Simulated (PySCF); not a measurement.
# C₅H₆ClNO: reorganisation energies

Wanted: reorganisation energies for C₅H₆ClNO (`N/C=C(Cl)\C=C\C=O`).

Programs: PySCF 2.14.0, with routines of our own; each step states its level. All values are computed. Atoms count from 0.

### 1 The system as given

14 atoms, charge 0, multiplicity 1; geometry from: GFN2-xTB.

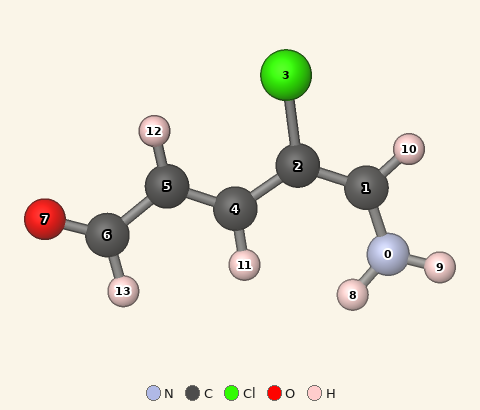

The starting geometry (nitrogen light blue, carbon dark grey, chlorine green, oxygen red, hydrogen pink).

### 2 Relaxing the molecule at HF/def2-SV(P)

Job settings and geometry (Å):

```
{"job": {"xc": "HF", "basis": "def2-SV(P)", "grid": 1, "kind": "geom"}, "charge": 0, "multiplicity": 1}
N     -2.366163     0.328163    -1.017344
C     -2.016440     0.303173     0.292496
C     -0.771666     0.093336     0.790461
Cl    -0.641980     0.025140     2.528265
C      0.424131    -0.071323     0.034818
C      1.658247    -0.301994     0.528191
C      2.808617    -0.445179    -0.334927
O      3.942608    -0.651074     0.030766
H     -1.648698     0.356930    -1.721139
H     -3.267973     0.689406    -1.270421
H     -2.839336     0.411649     0.984991
H      0.313189    -0.000867    -1.041455
H      1.830809    -0.389418     1.590362
H      2.573978    -0.348415    -1.417231
```

Run with:

```
OMP_NUM_THREADS=1 python excited_run.py task.json out
```

The driver reads the jobs from task.json and runs them one after another.

Output:

```text
step   0  E = -781.18313648  max force = 0.042123
step   1  E = -781.18555343  max force = 0.009378
step   2  E = -781.18586528  max force = 0.006178
step   3  E = -781.18615179  max force = 0.005261
step   4  E = -781.18581471  max force = 0.007532
step   5  E = -781.18624207  max force = 0.003518
step   6  E = -781.18630184  max force = 0.003164
step   7  E = -781.18628624  max force = 0.002799
step   8  E = -781.18636694  max force = 0.000696
step   9  E = -781.18635900  max force = 0.000965
step  10  E = -781.18638130  max force = 0.000899
step  11  E = -781.18638808  max force = 0.000623
step  12  E = -781.18639378  max force = 0.000842
step  13  E = -781.18639388  max force = 0.000616
step  14  E = -781.18639987  max force = 0.000344
optimisation converged
```

Wall time 46 s (1 thread of Arm Neoverse V2, shared host); peak memory 0.52 GiB.

The steps of the relaxation: (the energy doesn't fall at every step)

```tsv
step	energy from step 0 (eV)	largest force component (eV/Å)
0	0.0000	2.1661
1	-0.0658	0.4822
2	-0.0743	0.3177
3	-0.0821	0.2705
4	-0.0729	0.3873
5	-0.0845	0.1809
6	-0.0861	0.1627
7	-0.0857	0.1439
8	-0.0879	0.0358
9	-0.0877	0.0496
10	-0.0883	0.0462
11	-0.0885	0.0320
12	-0.0886	0.0433
13	-0.0886	0.0317
14	-0.0888	0.0177
```

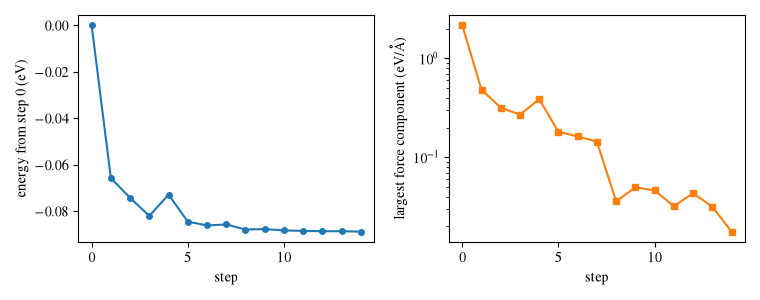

Energy and force, step by step.

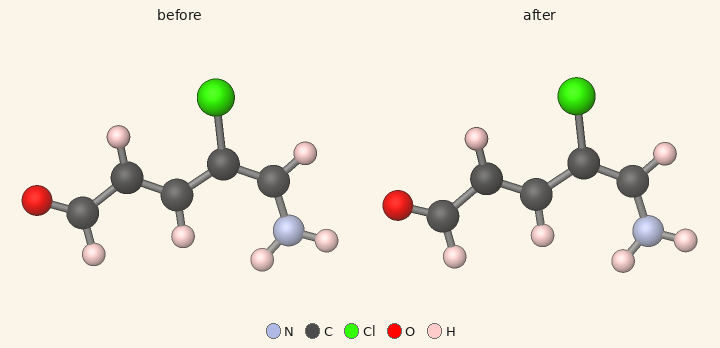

The geometry before (left) and after (right).

Close pairs (by a distance rule), those that changed most:

```tsv
bond	before (Å)	after (Å)	change (Å)
C2–C4	1.424	1.454	+0.030
C5–C6	1.445	1.472	+0.027
C6–O7	1.209	1.186	-0.024
C1–C2	1.357	1.342	-0.015
C4–C5	1.349	1.335	-0.014
N0–C1	1.356	1.367	+0.011
C2–Cl3	1.744	1.752	+0.008
C6–H13	1.112	1.105	-0.006
```

The end geometry stands in the next job.

```tsv
at the end point	value
point group (found at 0.08 Å tolerance)	C1
rotational constants (GHz, main isotopes)	2.495, 0.878, 0.650
dipole moment (D)	6.97
```

### 3 Relaxation after adding or removing an electron (C5H6ClNO+ (doublet)): UKS HF/def2-SV(P)

Job settings and geometry (Å):

```
{"job": {"kind": "ionopt", "ions": [1], "xc": "HF", "basis": "def2-SV(P)", "grid": 1}, "charge": 1, "multiplicity": 2}
N     -2.360598     0.304411    -1.016101
C     -2.010334     0.262536     0.304362
C     -0.790947     0.075624     0.832748
Cl    -0.668248     0.017066     2.579605
C      0.433696    -0.095428     0.067151
C      1.672379    -0.273408     0.531690
C      2.803772    -0.433219    -0.396854
O      3.930258    -0.593295    -0.063883
H     -1.658888     0.445801    -1.713164
H     -3.244707     0.714838    -1.236323
H     -2.846313     0.359317     0.983534
H      0.305726    -0.079994    -1.010976
H      1.895902    -0.308452     1.589242
H      2.538071    -0.396344    -1.469121
```

With the program's defaults for keys left out, this is: UKS HF/def2-SV(P) geometry optimisation of the ion from the geometry of its parent, gas phase.

Output:

```text
step       E/Eh        max force   <S^2>
  0    -780.92367575   0.104844   1.1278
  1    -780.94534864   0.027872   1.1827
  2    -780.94709808   0.014274   1.1831
  3    -780.94809058   0.008332   1.1973
  4    -780.94828885   0.003437   1.1941
  5    -780.94840003   0.003934   1.1928
  6    -780.94846699   0.000935   1.1956
  7    -780.94842172   0.002113   1.1989
  8    -780.94847037   0.000855   1.1973
  9    -780.94848005   0.000467   1.1965
 10    -780.94848133   0.000286   1.1966
optimisation converged
```

It took 61 s on 1 thread of Arm Neoverse V2, shared host; peak memory 0.61 GiB.

Key values:

```tsv
quantity	value
geometry moved (RMSD)	0.103 Å
⟨S²⟩	1.197
```

Bonds of the start that changed most:

```tsv
bond	start (Å)	end (Å)
C1–C2	1.342	1.433
N0–C1	1.367	1.290
C4–C5	1.335	1.393
C2–C4	1.454	1.405
C2–Cl3	1.752	1.713
C6–O7	1.185	1.209
```

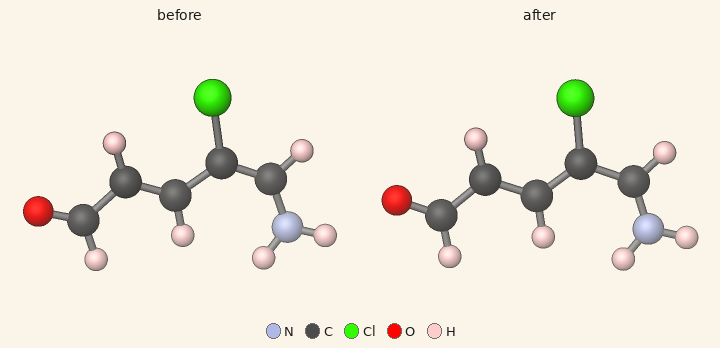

Before and after.

Mulliken spin populations:

N0 0.30; C1 -0.14; C2 0.73; Cl3 0.01; C4 -0.77; C5 0.94; C6 -0.63; O7 0.57; H8 -0.02; H9 -0.02; H10 0.01; H11 0.05; H12 -0.06; H13 0.03

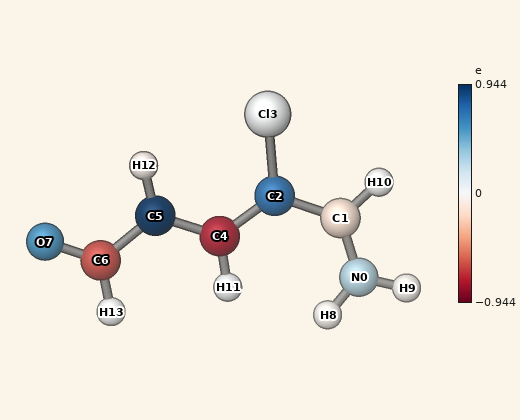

Mulliken spin populations, as colours on the atoms.

### 4 Reorganisation energies: UKS HF/def2-SV(P)

The job, as its differences from that of step 3:

```diff
@@ -1,2 +1,2 @@
-{"job": {"kind": "ionopt", "ions": [1], "xc": "HF", "basis": "def2-SV(P)", "grid": 1}, "charge": 1, "multiplicity": 2}
+{"job": {"kind": "reorg", "ions": [1, -1], "xc": "HF", "basis": "def2-SV(P)", "grid": 1}, "charge": 0, "multiplicity": 1}
 N     -2.360598     0.304411    -1.016101
```

Level: UKS HF/def2-SV(P) four-point reorganisation energy, gas phase.

Output:

```text
final grid: 57352 points
cycle   1  E = -780.9633076367  dE =  2.051e+00  |g| = 8.550e-01  |ddm| = 4.015e+00
cycle   2  E = -781.0943813057  dE = -1.311e-01  |g| = 6.511e-01  |ddm| = 2.041e+00
cycle   3  E = -781.1808896984  dE = -8.651e-02  |g| = 9.437e-02  |ddm| = 1.098e+00
cycle   4  E = -781.1856028488  dE = -4.713e-03  |g| = 3.485e-02  |ddm| = 2.211e-01
cycle   5  E = -781.1862051432  dE = -6.023e-04  |g| = 1.407e-02  |ddm| = 8.530e-02
cycle   6  E = -781.1863660040  dE = -1.609e-04  |g| = 5.919e-03  |ddm| = 5.437e-02
cycle   7  E = -781.1863957569  dE = -2.975e-05  |g| = 2.439e-03  |ddm| = 2.709e-02
cycle   8  E = -781.1863992112  dE = -3.454e-06  |g| = 8.509e-04  |ddm| = 8.549e-03
cycle   9  E = -781.1863998056  dE = -5.944e-07  |g| = 2.988e-04  |ddm| = 3.522e-03
cycle  10  E = -781.1863998628  dE = -5.725e-08  |g| = 1.159e-04  |ddm| = 7.372e-04
cycle  11  E = -781.1863998708  dE = -7.927e-09  |g| = 2.887e-05  |ddm| = 3.737e-04
cycle  12  E = -781.1863998712  dE = -4.275e-10  |g| = 1.175e-05  |ddm| = 7.199e-05
converged SCF energy = -781.1863998712

hole transfer: vertical 7.0610 eV, relaxation of the ion converged
  adiabatic 6.4741 eV, lambda(ion) 0.5869, lambda(parent) 0.4914, total 1.0783 eV

electron transfer: vertical -0.8573 eV, relaxation of the ion skipped
```

Wall time 7.5 s (1 thread of Arm Neoverse V2, shared host); peak memory 0.61 GiB.

### 5 Outcome

| quantity | value |
| --- | --- |
| point group | C1 |
| rotational constants (main isotopes) | 2.50, 0.88, 0.65 GHz |
| geometry moved (RMSD) (step 3, UKS HF/def2-SV(P)) | 0.103 Å |
| hole reorganisation energy (step 4, UKS HF/def2-SV(P)) | 1.0783 eV |

What this shows: Over 14 steps the energy fell by 0.089 eV; of the close pairs, C2–C4 changed most, 1.424 to 1.454 Å. In step 3 the state is spin-contaminated. In step 3 (relaxation after adding or removing an electron), among the bonds C1–C2 changes most, from 1.342 to 1.433 Å. In step 4 the cation is spin-contaminated.
